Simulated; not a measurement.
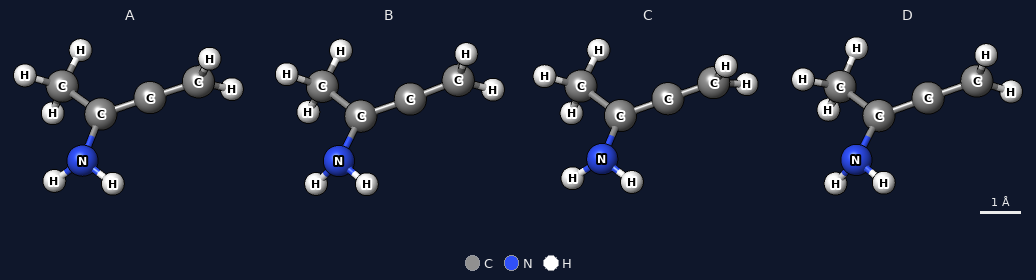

4 geometries from one relaxation of C4H7N (coarse preliminary run), in shuffled order. The picture is a ball-and-stick view, seen at a tilt.

The start comes from a force field.

Method: RKS PBE-D4/def2-SVP. Settings: force threshold 0.03 eV/Å; at most 200 steps.

Question: Put them in the order of the run, from the start to the converged end.

Answer: C, A, D, B. They are steps 0, 1, 3, 10, at +64.6 kJ/mol, +9.57 kJ/mol, +2.35 kJ/mol relative to the last. Over 8 accepted moves (10 points after the start) the energy falls by 64.6 kJ/mol. Largest force component: 4.9 eV/Å at the start, 0.017 eV/Å at the end. The line search rejected the trial steps at points 4, 7 of the run, counted from 0. An H atom moves most after the best rigid fit: 0.33 Å. Largest moves by element: H 0.33 Å, N 0.14 Å, C 0.12 Å. Some distances before and after: C–C 1.249 → 1.319 Å, C–H 1.046 → 1.111 Å, C–H 1.155 → 1.107 Å, C–C 1.288 → 1.332 Å. Among the angles between lasting bonds that change: C–C–H 116.4° → 110.2°, C–C–N 117.8° → 123.8°, H–N–H 114.9° → 110.0°.

Time and hardware: the run behind this (12 atoms in its input) took 9 s of wall time on 4 threads of Intel Xeon Platinum 8581C. The command was `dft run in.yaml --threads 4 --pin off --events-out ev --progress --plain --max-ram 10444MiB`. The host was shared with other jobs. The program was a development build.
